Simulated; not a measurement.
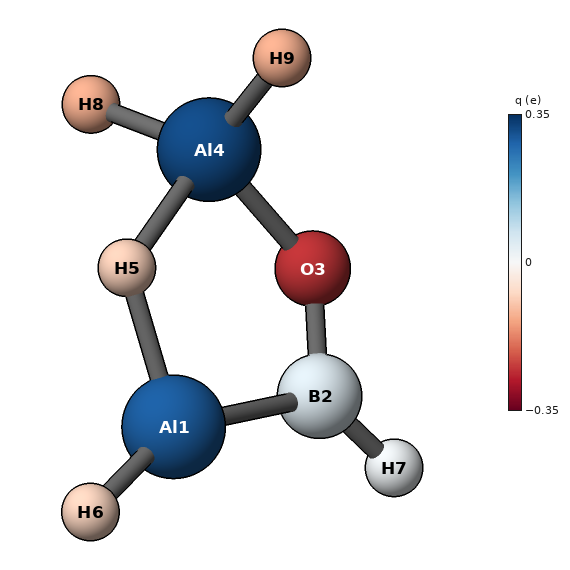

Atoms are coloured by their Mulliken charges. Computed geometry: PBE0-D4/def2-TZVP optimisation. No frequency run is at hand to confirm it as a minimum. Level of theory: RKS PBE0-D4/def2-TZVP.

Give the Mulliken charges atom by atom.

```
atom  value (e)
 Al1       0.28
  B2       0.04
  O3      −0.25
 Al4       0.31
  H5      −0.08
  H6      −0.08
  H7       0.01
  H8      −0.12
  H9      −0.12
```

Mulliken values depend strongly on the basis set and can even reverse the polarity of a bond.

Run time: the PBE0-D4/def2-TZVP relaxation behind this (9 atoms in its input) needed 39 s (wall time) on 2 threads of Arm Neoverse V2. The host was shared, so the time is rough. The program was a development build.
